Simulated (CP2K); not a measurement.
# NEXAFS of chloromethane from linear-response TDDFT

Aim: the absorption lines of gas-phase chloromethane (C K and Cl L₂,₃ edges), atom by atom, and how they depend on functional, basis and the core-level correction.

Main program and level: CP2K 2026.2; linear-response TDDFT with core-valence separation, all-electron GAPW.

## (1) The structure

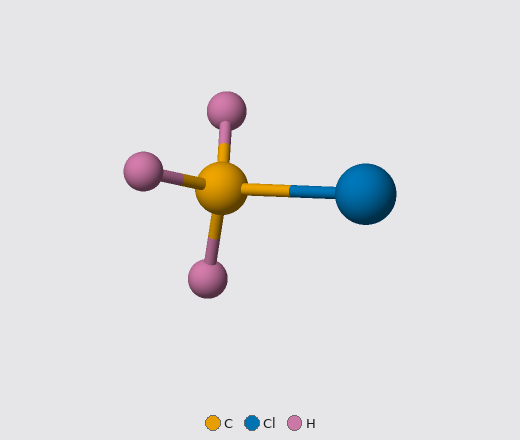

The starting structure, seen tilted (carbon orange, chlorine blue, hydrogen pink).

Bond lengths: C1–Cl2 1.767 Å, C1–H3 1.092 Å, C1–H4 1.092 Å, C1–H5 1.092 Å. Angles: Cl2–C1–H3 109.1°, Cl2–C1–H4 109.1°, Cl2–C1–H5 109.1°, H3–C1–H4 109.9°, H3–C1–H5 109.9°, H4–C1–H5 109.9°.

## (2) Relaxing the start structure

The start structure is a rough guess, built from the bonding pattern.

Input file run.inp:

```
&GLOBAL
  PROJECT mol
  RUN_TYPE GEO_OPT
  PRINT_LEVEL LOW
  PREFERRED_DIAG_LIBRARY SCALAPACK
&END GLOBAL
&MOTION
  &GEO_OPT
    OPTIMIZER BFGS
    MAX_ITER 60
    MAX_FORCE 6.0E-4
    MAX_DR 6.0E-3
    RMS_DR 3.0E-3
  &END GEO_OPT
&END MOTION
&FORCE_EVAL
  &DFT
    BASIS_SET_FILE_NAME BASIS_MOLOPT_UZH
    POTENTIAL_FILE_NAME POTENTIAL_UZH
    CHARGE 0
    &MGRID
      CUTOFF 320
      REL_CUTOFF 40
    &END MGRID
    &SCF
      EPS_SCF 1.0E-6
      MAX_SCF 60
    &END SCF
    &XC
      &XC_FUNCTIONAL PBE
      &END XC_FUNCTIONAL
    &END XC
  &END DFT
  &SUBSYS
    &CELL
      ABC 10 10 10
      PERIODIC XYZ
    &END CELL
    &TOPOLOGY
      &CENTER_COORDINATES
      &END CENTER_COORDINATES
    &END TOPOLOGY
    &COORD
      C    -0.138900   -0.007400   -0.003600
      Cl    1.624900    0.086800    0.042200
      H    -0.440700   -0.649300   -0.834200
      H    -0.498700   -0.426300    0.938700
      H    -0.546600    0.996200   -0.143100
    &END COORD
    &KIND C
      BASIS_SET TZV2P-MOLOPT-PBE-GTH-q4
      POTENTIAL GTH-PBE-q4
    &END KIND
    &KIND Cl
      BASIS_SET TZV2P-MOLOPT-PBE-GTH-q7
      POTENTIAL GTH-PBE-q7
    &END KIND
    &KIND H
      BASIS_SET TZV2P-MOLOPT-PBE-GTH-q1
      POTENTIAL GTH-PBE-q1
    &END KIND
  &END SUBSYS
&END FORCE_EVAL
```

Command:

```
OMP_NUM_THREADS=2 cp2k.psmp -i run.inp -o run.out
```

Numbers of over 12 decimals in the logs are rounded to 6 here.

Log:

```text
 [... set-up and first SCF ...]
    13 DIIS/Diag.  0.88E-06    0.5     0.00000099       -22.4561592685 -2.24E-13
  *** SCF run converged in    13 steps ***
  Electronic density on regular grids:        -13.9999999999        0.0000000001
  Core density on regular grids:               13.9999999989       -0.0000000011
  Total charge density on r-space grids:       -0.0000000011
  Total charge density g-space grids:          -0.0000000011
  Overlap energy of the core charge distribution:               9.11839e-07
[...]
Total charge density on r-space grids:       -0.0000000011
  Total charge density g-space grids:          -0.0000000011
  Overlap energy of the core charge distribution:               8.57875e-07
  Self energy of the core charge distribution:                -51.252302
  Core Hamiltonian energy:                                     13.355758
  Hartree energy:                                              21.148179
  Exchange-correlation energy:                                 -5.708048
  Total energy:                                               -22.456413
 ENERGY| Total FORCE_EVAL ( QS ) energy [hartree]            -22.456413
```

Wall time 29 s (2 threads of Arm Neoverse N1, shared host); peak memory 0.59 GiB.

The optimisation converged. Bond lengths (Å): C1–Cl2 1.793, C–H 1.094.

## (3) C K edge, PBEh(45%), aug-pc-2

One atom of each bonding pattern is excited: C1 (bonded to Cl and 3 H).

Input file run.inp:

```
&GLOBAL
  PROJECT mol
  RUN_TYPE ENERGY
  PRINT_LEVEL LOW
  PREFERRED_DIAG_LIBRARY SCALAPACK
&END GLOBAL
&FORCE_EVAL
  &DFT
    BASIS_SET_FILE_NAME EMSL_BASIS_SETS
    POTENTIAL_FILE_NAME POTENTIAL
    AUTO_BASIS RI_XAS MEDIUM
    CHARGE 0
    &MGRID
      CUTOFF 300
      REL_CUTOFF 50
      NGRIDS 5
    &END MGRID
    &QS
      METHOD GAPW
    &END QS
    &POISSON
      PERIODIC NONE
      PSOLVER WAVELET
    &END POISSON
    &SCF
      SCF_GUESS ATOMIC
      EPS_SCF 1.0E-07
      MAX_SCF 60
    &END SCF
    &XC
      &XC_FUNCTIONAL
        &HYB_GGA_XC_PBEH
          _BETA 0.45
        &END HYB_GGA_XC_PBEH
      &END XC_FUNCTIONAL
      &HF
        FRACTION 0.45
        &MEMORY
          MAX_MEMORY 3000
        &END MEMORY
      &END HF
    &END XC
    &XAS_TDP
      &DONOR_STATES
        DEFINE_EXCITED BY_INDEX
        ATOM_LIST 1
        STATE_TYPES 1s
        N_SEARCH 6
        LOCALIZE
      &END DONOR_STATES
      TAMM_DANCOFF T
      N_EXCITED 30
      GRID C 150 200
      &KERNEL
        RI_REGION 3
        &XC_FUNCTIONAL
          &HYB_GGA_XC_PBEH
            _BETA 0.45
          &END HYB_GGA_XC_PBEH
        &END XC_FUNCTIONAL
        &EXACT_EXCHANGE
          FRACTION 0.45
        &END EXACT_EXCHANGE
      &END KERNEL
    &END XAS_TDP
    &LOCALIZE
    &END LOCALIZE
  &END DFT
  &SUBSYS
    &CELL
      ABC 11 11 11
      PERIODIC NONE
    &END CELL
    &TOPOLOGY
      &CENTER_COORDINATES
      &END CENTER_COORDINATES
    &END TOPOLOGY
    &COORD
      C    -0.149933   -0.008104   -0.004320
      Cl    1.640097    0.087655    0.043333
      H    -0.441799   -0.652959   -0.838864
      H    -0.500245   -0.428312    0.943691
      H    -0.548121    1.001721   -0.143840
    &END COORD
    &KIND C
      BASIS_SET aug-pc-2
      POTENTIAL ALL
    &END KIND
    &KIND Cl
      BASIS_SET aug-pc-2
      POTENTIAL ALL
    &END KIND
    &KIND H
      BASIS_SET aug-pc-2
      POTENTIAL ALL
    &END KIND
  &END SUBSYS
&END FORCE_EVAL
```

Log:

```text
[banner, memory and clock lines left out]
 [... set-up lines ...]
 [... banner ...]
 TOTAL NUMBERS AND MAXIMUM NUMBERS
  Total number of            - Atomic kinds:                                   3
                             - Atoms:                                          5
                             - Shell sets:                                    53
                             - Shells:                                        57
                             - Primitive Cartesian functions:                 89
                             - Cartesian basis functions:                    189
                             - Spherical basis functions:                    165
  Maximum angular momentum of the orbital basis functions:                     3
 SCF PARAMETERS         Density guess:                                    ATOMIC
                        max_scf:                                              60
                        max_scf_history:                                       0
                        max_diis:                                              4
                        eps_scf:                                        1.00E-07
                        eps_scf_history:                                0.00E+00
                        eps_diis:                                       1.00E-01
                        eps_eigval:                                     1.00E-05
                        level_shift [a.u.]:                             0.000000
                        Mixing method:                           DIRECT_P_MIXING
                        No outer SCF
 Extrapolation method: initial_guess
 Number of electrons:                                                         26
 Number of occupied orbitals:                                                 13
 Number of molecular orbitals:                                                13
 Number of orbital functions:                                                165
 Number of independent orbital functions:                                    165
 SCF WAVEFUNCTION OPTIMIZATION
  Step     Update method      Time    Convergence         Total energy    Change
     1 P_Mix/Diag. 0.40E+00   17.6     0.33078048      -500.1507195547 -5.00E+02
     2 P_Mix/Diag. 0.40E+00    2.5     0.25955217      -500.0302067857  1.21E-01
     3 P_Mix/Diag. 0.40E+00    2.5     0.17283692      -499.9911404864  3.91E-02
     4 P_Mix/Diag. 0.40E+00    2.5     0.11109080      -499.9803010203  1.08E-02
     5 P_Mix/Diag. 0.40E+00    2.5     0.07052984      -499.9784824565  1.82E-03
     6 DIIS/Diag.  0.35E-02    2.5     0.04821861      -499.9791297710 -6.47E-04
     7 DIIS/Diag.  0.53E-03    2.5     0.00062818      -499.9826848864 -3.56E-03
     8 DIIS/Diag.  0.17E-03    2.5     0.00021516      -499.9826851804 -2.94E-07
     9 DIIS/Diag.  0.14E-03    2.6     0.00011486      -499.9826851886 -8.15E-09
    10 DIIS/Diag.  0.10E-04    2.5     0.00000724      -499.9826852074 -1.89E-08
    11 DIIS/Diag.  0.26E-05    2.5     0.00000260      -499.9826852075 -1.22E-10
    12 DIIS/Diag.  0.14E-05    2.5     0.00000088      -499.9826852075 -6.08E-12
    13 DIIS/Diag.  0.26E-06    2.6     0.00000015      -499.9826852075 -9.09E-13
    14 DIIS/Diag.  0.11E-06    2.6     0.00000005      -499.9826852075 -1.08E-12
  *** SCF run converged in    14 steps ***
  Electronic density on regular grids:        -15.1977272023       10.8022727977
  Core density on regular grids:               26.0000000000       -0.0000000000
  Hard and soft densities (Lebedev):         -164.7366661297     -153.9343935276
  Total Rho_soft + Rho1_hard - Rho1_soft      -25.9999998043
  Total charge density (r-space):               0.0000001957
  Total Rho_soft + Rho0_soft (g-space):         0.0000001571
  Overlap energy of the core charge distribution:               2.35735e-06
  Self energy of the core charge distribution:               -232.186595
  Core Hamiltonian energy:                                   -271.608298
  Hartree energy:                                              60.339147
  Exchange-correlation energy:                                 -3.871988
  Hartree-Fock Exchange energy:                               -15.199482
  GAPW| Exc from hard and soft atomic rho1:                   -15.549710
  GAPW| local Eh = 1 center integrals:                        -21.905763
  Total energy:                                              -499.982685
  !===========================================================================!
  !                              XAS TDP                                      !
  !    Starting TDDFPT driven X-rays absorption spectroscopy calculations     !
  !===========================================================================!
  # Create and initialize the XAS_TDP environment
 LOCALIZE| The spread relative to a set of orbitals is computed
 LOCALIZE| Orbitals to be localized: Those with index between          1 and        6
 LOCALIZE| Spread defined by the Berry phase operator
 LOCALIZE| Optimal unitary transformation generated by Jacobi algorithm
  XAS_TDP| Reference calculation: Restricted Closed-Shell Kohn-Sham
  XAS_TDP| Tamm-Dancoff Approximation (TDA): On
  XAS_TDP| Transition Dipole Representation: VELOCITY
  XAS_TDP| EPS_PGF_XAS: 1.0E-05 (= EPS_PGF_ORB)
  XAS_TDP| EPS_FILTER: 1.0E-10
  XAS_TDP| Radial Grid(s) Info: Kind,  na,  nr
                                   C, 150, 200
  XAS_TDP| RI Region's Radius:  3.00 Ang
  XAS_TDP| XC Kernel Functional(s) used for the kernel:
 [... set-up lines ...]
  XAS_TDP| Exact Exchange Kernel: Yes
  EXACT_EXCHANGE| Scale: 0.450
  EXACT_EXCHANGE| Potential : Coulomb
  EXACT_EXCHANGE| EPS_SCREENING: 1.0E-08
  XAS_TDP| Overlap matrix occupation:  1.00
  # Localizing core orbitals for better identification
    Spread Functional     sum_in -w_i ln(|z_in|^2)    sum_in w_i(1-|z_in|^2)
                          sum_in w_i(1-|z_in|^2)/n
    Initial Spread (Berry) :                 0.9608398511        0.9576223284
                                             0.1596037214
    Localization by iterative Jacobi rotation
    Localization  for spin   1 converged in   6428 iterations
    Spread Functional     sum_in -w_i ln(|z_in|^2)    sum_in w_i(1-|z_in|^2)
                          sum_in w_i(1-|z_in|^2)/n
    Total Spread (Berry) :                   0.7829086210        0.7810264256
                                             0.1301710709
  # Diagonalize localized MOs wrt the KS matrix in the subspace of each excited
    atom for better donor state identification.
  # Assign the relevant subset of the    6  lowest energy MOs to excited atoms
                    Associated    Associated        Distance to   MO spread (Ang^2)
  Spin  MO index    atom index     atom kind    MO center (Ang)   -w_i ln(|z_ij|^2)
     1         2             1             C          1.025E-04           2.766E-02
  # Integrating the xc kernel on the atomic grids ...
      Excited atom, natoms in RI_REGION:
                 1                    5
  # Computing the RI 3-center Coulomb integrals ...
  # Computing the RI 3-center Exchange integrals for batch    1(/   1) of 1 atoms of kind: C
  # Start of calculations for donor state of type 1s for atom   1 of kind C
    The following localized MO(s) have been associated with the donor state(s)
    based on the overlap with the components of a minimal STO basis:
                                             Spin   MO index     overlap(sum)
                                                1          2          0.99699
    The next best overlap for spin 1 is 0.00000 for MO with index    1
    Mulliken population analysis retricted to the associated MO(s) yields:
                                                  Spin  MO index     charge
                                                     1         2      0.997
    Calculations done:
    First singlet XAS excitation energy (eV):                283.049685
  !===========================================================================!
  !     End of TDDFPT driven X-rays absorption spectroscopy calculations      !
  !===========================================================================!
 ENERGY| Total FORCE_EVAL ( QS ) energy [hartree]           -499.982685
```

Wall time 65 s (2 threads); peak memory 1.8 GiB; 1.9 min of CPU time.

165 basis functions. The leading line of an atom is its first one with 35 % of the strongest within 2.5 eV of its lowest line over the strength cut. The first lines with a strength over 0.0015, states within 0.01 eV together:

```csv
atom,energy (eV),states,"strength, one atom"
C1 (bonded to Cl and 3 H),283.05,1,0.0567
,284.92,1,0.0058
,285.74,2,0.0531
,286.53,1,0.0049
,286.97,2,0.0058
,287.33,1,0.0021
,287.64,2,0.0189
```

On this uncorrected scale the thresholds (GW2X ionisation energy less its shift, from the run below) lie at C1 287.3 eV; lines above them are discretised continuum.

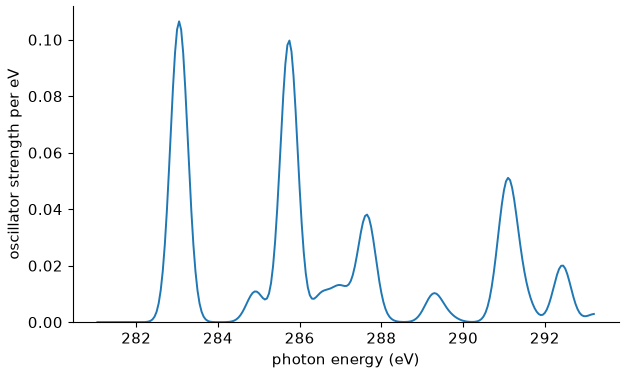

The C K spectrum of all atoms, Gaussian full width 0.5 eV.

## (4) GW2X correction, C K edge

Changed: GW2X switched on. The orbitals of the earlier run with this functional and basis are copied in, so most of the SCF is skipped.

Edit run.inp of step 3 so:

```diff
@@ -25,3 +25,3 @@
     &SCF
-      SCF_GUESS ATOMIC
+      SCF_GUESS RESTART
       EPS_SCF 1.0E-07
@@ -64,2 +64,4 @@
       &END KERNEL
+      &GW2X
+      &END GW2X
     &END XAS_TDP
```

Log:

```text
 [... SCF ...]
 Total energy:                                              -499.982685
 [...]
  # Start of calculations for donor state of type 1s for atom   1 of kind C
    The following localized MO(s) have been associated with the donor state(s)
    based on the overlap with the components of a minimal STO basis:
                                             Spin   MO index     overlap(sum)
                                                1          2          0.99699
    The next best overlap for spin 1 is 0.00000 for MO with index    1
    Mulliken population analysis retricted to the associated MO(s) yields:
                                                  Spin  MO index     charge
                                                     1         2      0.997
    - GW2X correction for donor MO with spin  1 and MO index    2:
                             iteration                convergence (eV)
                                     1                       11.873633
                                     2                        1.602835
                                     3                        0.013466
                                     4                        0.000001
      Final GW2X shift for this donor MO (eV):   5.554311
    Calculations done:
    First singlet XAS excitation energy (eV):                288.603993
    Ionization potentials for XPS (GW2X):                    292.827000
  !===========================================================================!
  !     End of TDDFPT driven X-rays absorption spectroscopy calculations      !
  !===========================================================================!
 ENERGY| Total FORCE_EVAL ( QS ) energy [hartree]           -499.138132
```

Elapsed: 35 s, on 2 threads; peak memory 1.8 GiB; 59 s of CPU time.

The closing ENERGY line (-499.138 Ha) differs from the SCF total energy (-499.983 Ha); it is printed after the GW2X step and isn't used here.

Against PBEh(45%) in aug-pc-2, the leading line moves by +5.55 eV, to 288.60 eV.

| atom | GW2X shift (eV) | core ionisation energy (eV) | leading line (eV) | term value (eV) |
| --- | --- | --- | --- | --- |
| C1 | 5.55 | 292.83 | 288.60 | 4.23 |

## (5) Cl L₂,₃ edge, PBEh(45%), aug-pc-2

One atom of each bonding pattern is excited: Cl2 (bonded to C).

Edit run.inp of step 4 so:

```diff
@@ -25,3 +25,3 @@
     &SCF
-      SCF_GUESS RESTART
+      SCF_GUESS ATOMIC
       EPS_SCF 1.0E-07
@@ -29,2 +29,7 @@
     &END SCF
+    &RELATIVISTIC
+      METHOD ZORA
+      ZORA_TYPE MP
+      TRANSFORMATION ATOM
+    &END RELATIVISTIC
     &XC
@@ -45,4 +50,4 @@
         DEFINE_EXCITED BY_INDEX
-        ATOM_LIST 1
-        STATE_TYPES 1s
+        ATOM_LIST 2
+        STATE_TYPES 2p
         N_SEARCH 6
@@ -51,4 +56,7 @@
       TAMM_DANCOFF T
-      N_EXCITED 30
-      GRID C 150 200
+      N_EXCITED 16
+      EXCITATIONS RCS_SINGLET
+      EXCITATIONS RCS_TRIPLET
+      SOC
+      GRID Cl 150 200
       &KERNEL
@@ -64,4 +72,2 @@
       &END KERNEL
-      &GW2X
-      &END GW2X
     &END XAS_TDP
```

Log:

```text
 [... SCF ...]
 Total energy:                                              -501.979014
 [...]
  # Start of calculations for donor state of type 2p for atom   2 of kind Cl
    The following localized MO(s) have been associated with the donor state(s)
    based on the overlap with the components of a minimal STO basis:
                                             Spin   MO index     overlap(sum)
                                                1          4          1.46068
[...]
1         6      1.000
    Calculations done:
    First singlet XAS excitation energy (eV):                199.519055
    First triplet XAS excitation energy (eV):                199.236684
    First SOC XAS excitation energy (eV):                    198.719668
  !===========================================================================!
  !     End of TDDFPT driven X-rays absorption spectroscopy calculations      !
  !===========================================================================!
 ENERGY| Total FORCE_EVAL ( QS ) energy [hartree]           -501.979014
```

Run time: 72 s. Hardware: 2 threads; peak memory 1.7 GiB.

165 basis functions. The leading line of an atom is its first one with 35 % of the strongest within 2.5 eV of its lowest line over the strength cut. The first lines with a strength over 0.0003, states within 0.01 eV together:

```csv
atom,energy (eV),states,"strength, one atom"
Cl2 (bonded to C),198.89,2,0.0104
,200.41,2,0.0072
,200.80,1,0.0004
,201.19,2,0.0011
,201.29,2,0.0007
,201.32,1,0.0021
,202.37,7,0.0003
```

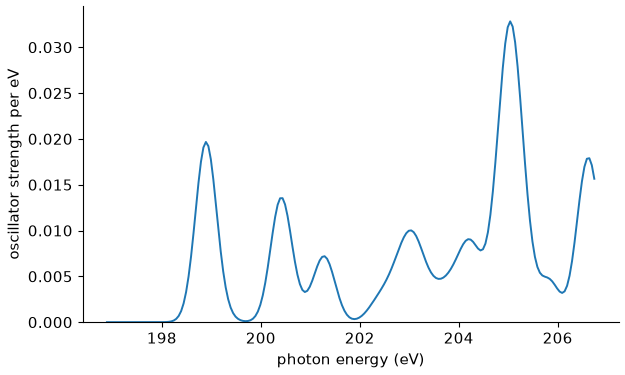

The Cl L₂,₃ spectrum of all atoms, Gaussian full width 0.5 eV.

## (6) GW2X correction, Cl L₂,₃ edge

Changed: GW2X switched on. The orbitals of the earlier run with this functional and basis are copied in, so most of the SCF is skipped.

Edit run.inp of step 5 so:

```diff
@@ -25,3 +25,3 @@
     &SCF
-      SCF_GUESS ATOMIC
+      SCF_GUESS RESTART
       EPS_SCF 1.0E-07
@@ -72,2 +72,4 @@
       &END KERNEL
+      &GW2X
+      &END GW2X
     &END XAS_TDP
```

Log:

```text
 [... SCF ...]
 Total energy:                                              -501.979014
 [...]
  # Start of calculations for donor state of type 2p for atom   2 of kind Cl
    The following localized MO(s) have been associated with the donor state(s)
    based on the overlap with the components of a minimal STO basis:
                                             Spin   MO index     overlap(sum)
                                                1          4          1.46068
[...]
First SOC XAS excitation energy (eV):                    201.509603
    Ionization potentials for XPS (GW2X + SOC):              207.467050
                                                             206.011616
                                                             205.888149
  !===========================================================================!
  !     End of TDDFPT driven X-rays absorption spectroscopy calculations      !
  !===========================================================================!
 ENERGY| Total FORCE_EVAL ( QS ) energy [hartree]           -501.131462
```

Run time: 43 s. Hardware: 2 threads; peak memory 1.8 GiB.

The closing ENERGY line (-501.131 Ha) differs from the SCF total energy (-501.979 Ha); it is printed after the GW2X step and isn't used here.

The lowest line over the strength cut lies at 201.73 eV, against 198.89 eV (PBEh(45%), aug-pc-2).

Core ionisation energies at this level: Cl2 205.89/206.01/207.47 eV; the 2p½ level lies 1.52 eV above the 2p3/2 pair.

(Continued in part 2 of 2.)

[Banner, clock and machine lines of the logs are left out without a mark of their own.]

[Logs are printed without paths, hosts, clocks, repeated set-up lines and the standing remarks that a program may print on its own settings, such as how far it seeks lower states.]

[Hosts, paths, dates, database ids (printed as entryN), source tags and the programs' standing remarks are cut or masked in the printed files.]
